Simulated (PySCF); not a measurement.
# C₃H₅NO− (doublet): open-shell or spin-flip excitations

Aim: compute the open-shell or spin-flip excitations of C₃H₅NO− (doublet) (`C/N=C\[CH][O-]`).

Programs: PySCF 2.14.0, with routines of our own; each step states its level. All values are computed. Atoms count from 0.

## 1. The system as given

10 atoms, charge -1, multiplicity 2; geometry from: GFN2-xTB.

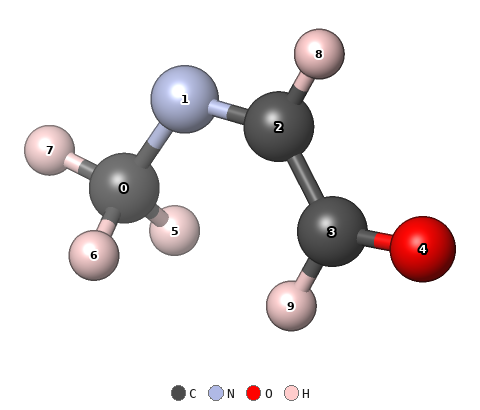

The starting geometry (carbon dark grey, nitrogen light blue, oxygen red, hydrogen pink).

## 2. Open-shell or spin-flip excitations: unrestricted TDDFT wB97X-D/def2-SVPD in water

Job settings and geometry (Å):

```
{"job": {"kind": "uabs", "xc": "wB97X-D", "basis": "def2-SVPD", "nstates": 10, "tda": false, "solvent": "water", "pol": false}, "charge": -1, "multiplicity": 2}
C     -1.443857    -0.046883     0.073949
N     -0.528979     0.969875     0.498151
C      0.772739     0.721105     0.396041
C      1.447263    -0.409683    -0.074037
O      2.704237    -0.554625    -0.130161
H     -1.345451    -0.305354    -0.995067
H     -1.343478    -0.990240     0.639114
H     -2.462692     0.329374     0.232918
H      1.394801     1.546781     0.741368
H      0.814299    -1.255696    -0.428184
```

Level: unrestricted TDDFT wB97X-D/def2-SVPD, vertical, IEF-PCM water (non-equilibrium linear response), core orbitals frozen in the response.

On the command line:

```sh
> OMP_NUM_THREADS=1 python excited_run.py task.json out
```

This one command runs all jobs of the session in turn.

The log of the run:

```text
coarse grid: 8512 points
cycle   1  E = -246.9409589327  dE =  4.991e-01  |g| = 5.771e-01  |ddm| = 3.087e+00
cycle   2  E = -246.8370369116  dE =  1.039e-01  |g| = 8.202e-01  |ddm| = 1.753e+00
cycle   3  E = -247.0854961522  dE = -2.485e-01  |g| = 5.673e-02  |ddm| = 8.831e-01
cycle   4  E = -247.0869111198  dE = -1.415e-03  |g| = 3.513e-02  |ddm| = 1.777e-01
cycle   5  E = -247.0875916672  dE = -6.805e-04  |g| = 1.214e-02  |ddm| = 1.429e-01
cycle   6  E = -247.0877229681  dE = -1.313e-04  |g| = 4.825e-03  |ddm| = 4.143e-02
cycle   7  E = -247.0877693550  dE = -4.639e-05  |g| = 2.256e-03  |ddm| = 3.960e-02
cycle   8  E = -247.0877822707  dE = -1.292e-05  |g| = 8.457e-04  |ddm| = 1.776e-02
cycle   9  E = -247.0877837378  dE = -1.467e-06  |g| = 3.896e-04  |ddm| = 4.321e-03
final grid: 82688 points
cycle  10  E = -247.1268277241  dE = -6.674e-05  |g| = 2.771e-03  |ddm| = 7.893e-02
cycle  11  E = -247.1268321327  dE = -4.409e-06  |g| = 2.773e-03  |ddm| = 1.315e-02
cycle  12  E = -247.1268358457  dE = -3.713e-06  |g| = 7.515e-04  |ddm| = 7.991e-03
cycle  13  E = -247.1268373914  dE = -1.546e-06  |g| = 4.267e-04  |ddm| = 5.861e-03
cycle  14  E = -247.1268378477  dE = -4.563e-07  |g| = 2.542e-04  |ddm| = 2.737e-03
cycle  15  E = -247.1268380506  dE = -2.029e-07  |g| = 1.211e-04  |ddm| = 2.288e-03
cycle  16  E = -247.1268380690  dE = -1.833e-08  |g| = 5.233e-05  |ddm| = 3.055e-04
cycle  17  E = -247.1268380751  dE = -6.144e-09  |g| = 1.619e-05  |ddm| = 2.143e-04
cycle  18  E = -247.1268380761  dE = -9.427e-10  |g| = 9.245e-06  |ddm| = 1.229e-04
converged SCF energy = -247.1268380761

<S^2> of the reference = 0.7655 (exact 0.7500)

Excitations
state   eV       nm        f      <S^2>   main configurations
  1   2.9708    417.3   0.00064   0.807   Hb->Lb 0.96
  2   3.8659    320.7   0.02412   0.767   H-1b->Lb 0.58, Ha->L+3a 0.38
  3   4.0427    306.7   0.00000   0.881   H-2b->Lb 0.90
  4   4.2929    288.8   0.00902   0.780   Ha->La 0.86
  5   4.7479    261.1   0.39404   0.852   Ha->L+3a 0.57, H-1b->Lb 0.35
  6   4.8396    256.2   0.00049   0.776   Ha->L+2a 0.96
  7   5.1275    241.8   0.00183   0.793   Ha->L+1a 0.86
  8   5.8711    211.2   0.00693   0.851   Ha->L+5a 0.81, H-3b->Lb 0.12
  9   6.2902    197.1   0.00516   0.792   Ha->L+4a 0.79, Ha->L+7a 0.09
 10   6.3398    195.6   0.00515   2.097   Hb->L+1b 0.73, Hb->L+2b 0.11
```

Run time: 22 s. Hardware: 1 thread of Arm Neoverse V2, shared host; peak memory 0.56 GiB.

From this job:

```
quantity  value
    ⟨S²⟩  0.765
```

Löwdin spin populations:

```
atom  value (e)
  C0       0.02
  N1       0.37
  C2       0.09
  C3       0.21
  O4       0.27
  H5       0.01
  H6       0.01
  H7       0.00
  H8       0.00
  H9       0.01
```

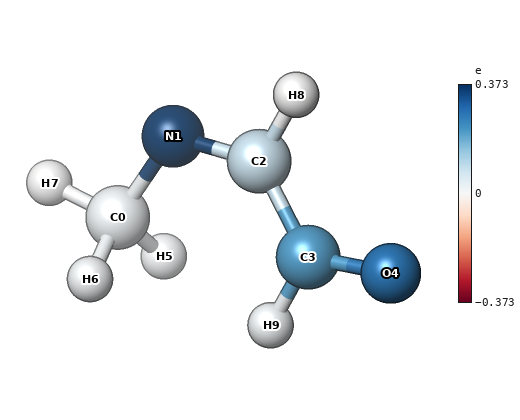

Löwdin spin populations, as colours on the atoms.

With diffuse functions Löwdin's scheme smears the spin, so small populations can have the wrong sign.

## 3. Open-shell or spin-flip excitations: unrestricted TDDFT wB97X-D/def2-SVPD

Settings changed since step 2:

```diff
@@ -1,2 +1,2 @@
-{"job": {"kind": "uabs", "xc": "wB97X-D", "basis": "def2-SVPD", "nstates": 10, "tda": false, "solvent": "water", "pol": false}, "charge": -1, "multiplicity": 2}
+{"job": {"kind": "uabs", "xc": "wB97X-D", "basis": "def2-SVPD", "nstates": 10, "tda": false}, "charge": -1, "multiplicity": 2}
 C     -1.443857    -0.046883     0.073949
```

With the program's defaults for keys left out, this is: unrestricted TDDFT wB97X-D/def2-SVPD, vertical, gas phase, core orbitals frozen in the response.

The log of the run:

```text
coarse grid: 8512 points
cycle   1  E = -246.8283865614  dE =  6.114e-01  |g| = 5.948e-01  |ddm| = 3.089e+00
cycle   2  E = -246.6690535801  dE =  1.593e-01  |g| = 9.160e-01  |ddm| = 2.323e+00
cycle   3  E = -246.9869901560  dE = -3.179e-01  |g| = 7.687e-02  |ddm| = 1.331e+00
cycle   4  E = -246.9892869167  dE = -2.297e-03  |g| = 4.758e-02  |ddm| = 2.489e-01
cycle   5  E = -246.9904299634  dE = -1.143e-03  |g| = 1.417e-02  |ddm| = 1.851e-01
cycle   6  E = -246.9905934834  dE = -1.635e-04  |g| = 5.914e-03  |ddm| = 3.995e-02
cycle   7  E = -246.9906584511  dE = -6.497e-05  |g| = 2.585e-03  |ddm| = 4.036e-02
cycle   8  E = -246.9906762559  dE = -1.780e-05  |g| = 1.080e-03  |ddm| = 1.913e-02
cycle   9  E = -246.9906779460  dE = -1.690e-06  |g| = 3.502e-04  |ddm| = 4.100e-03
final grid: 82688 points
cycle  10  E = -247.0298305511  dE = -6.514e-05  |g| = 2.837e-03  |ddm| = 7.911e-02
cycle  11  E = -247.0298341627  dE = -3.612e-06  |g| = 3.025e-03  |ddm| = 1.342e-02
cycle  12  E = -247.0298384442  dE = -4.282e-06  |g| = 7.229e-04  |ddm| = 9.351e-03
cycle  13  E = -247.0298398353  dE = -1.391e-06  |g| = 4.026e-04  |ddm| = 5.959e-03
cycle  14  E = -247.0298402194  dE = -3.841e-07  |g| = 2.183e-04  |ddm| = 2.434e-03
cycle  15  E = -247.0298403842  dE = -1.648e-07  |g| = 1.097e-04  |ddm| = 1.688e-03
cycle  16  E = -247.0298403976  dE = -1.341e-08  |g| = 5.439e-05  |ddm| = 4.429e-04
cycle  17  E = -247.0298404030  dE = -5.385e-09  |g| = 1.666e-05  |ddm| = 2.970e-04
cycle  18  E = -247.0298404039  dE = -9.528e-10  |g| = 8.939e-06  |ddm| = 1.836e-04
converged SCF energy = -247.0298404039

Static polarisability (au): isotropic 65.646, principal 44.627 59.377 92.934

<S^2> of the reference = 0.7649 (exact 0.7500)

Excitations
state   eV       nm        f      <S^2>   main configurations
  1   2.8473    435.4   0.00042   0.809   Hb->Lb 0.95
  2   3.3410    371.1   0.00803   0.774   Ha->La 0.87, Ha->L+1a 0.08
  3   3.8594    321.3   0.01794   0.766   H-1b->Lb 0.54, Ha->L+3a 0.26, Ha->L+5a 0.16
  4   3.9733    312.0   0.00029   0.883   H-2b->Lb 0.90
  5   4.1159    301.2   0.00000   0.773   Ha->L+2a 0.86, Ha->L+1a 0.12
  6   4.2801    289.7   0.00058   0.784   Ha->L+1a 0.76, Ha->L+2a 0.11, Ha->La 0.09
  7   4.7869    259.0   0.31639   0.847   Ha->L+3a 0.42, H-1b->Lb 0.37, Ha->L+5a 0.11
  8   5.2902    234.4   0.01327   0.844   Ha->L+5a 0.57, Ha->L+3a 0.27
  9   5.4074    229.3   0.01262   2.027   Hb->L+1b 0.69
 10   5.4967    225.6   0.00626   0.791   Ha->L+4a 0.78, Ha->L+6a 0.09
```

Run time: 25 s. Hardware: 1 thread of Arm Neoverse V2, shared host; peak memory 0.55 GiB.

In short:

```
quantity  value
    ⟨S²⟩  0.765
```

## 4. What came out

| quantity | value |
| --- | --- |
| lowest and brightest state of nearly pure spin, of 10 (step 2, unrestricted TDDFT wB97X-D/def2-SVPD in water) | 2.97 eV; 4.75 eV, f = 0.394 |
| lowest and brightest state of nearly pure spin, of 10 (step 3, unrestricted TDDFT wB97X-D/def2-SVPD) | 2.85 eV; 4.79 eV, f = 0.316 |

What this shows: States whose ⟨S²⟩ lies well above the reference's are mixtures of spin states, an artefact of the unrestricted response, and are left out of the summary. For an anion in the gas phase, states above the energy of detachment are held by the basis alone, so excitations and responses hang on it. The lowest state of nearly pure spin runs from 2.85 to 2.97 eV over the runs.
